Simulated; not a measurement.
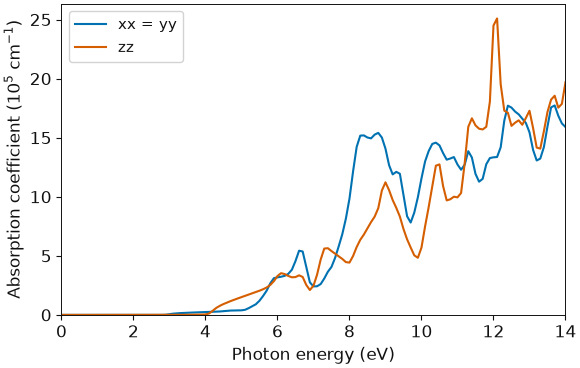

What does the plot show?

Optical absorption coefficient from interband transitions, 12×12×12 mesh, 0.1 eV broadening. System: ZnClF, space group R3m, 3 atoms in the cell. Computed with an electronic-structure code: DFT PBE+D3(BJ), scalar-relativistic, plane waves, PAW, no spin polarisation, 12×12×12 k mesh, Gaussian smearing of 0.01 eV.

The smallest direct gap is 2.95 eV; the absorption coefficient reaches a twentieth of its peak at about 5.2 eV, so absorption builds up slowly above the gap. The most prominent peaks of the absorption coefficient (xx = yy) lie at 6.6 eV (5.4), 8.8 eV (15), 10.4 eV (15) and 12.4 eV (18), heights in 10⁵ cm⁻¹. For zz they lie at 9.0 eV (11), 10.5 eV (13) and 12.1 eV (25). Two diagonal components agree and the third differs: the response is uniaxial. It absorbs visible light at this level: direct transitions start within the visible range (semilocal gaps are too small, so the true onset lies higher).

Independent particles: no excitons or local fields. The structure was built from a prototype or by substitution, so it need not be a known phase.

The PBE+D3(BJ) single point behind this (3 atoms in its input) took 2.1 min of wall time on one thread of AMD EPYC 7R43 (Zen 3), with a peak memory of 1.1 GiB. Launch command: `dft run input.yaml --threads 1 --pin off --max-ram 3072MiB --backend cpu --events-out ev --progress --plain --runs-dir out`. The host was shared, and the program was a development build.
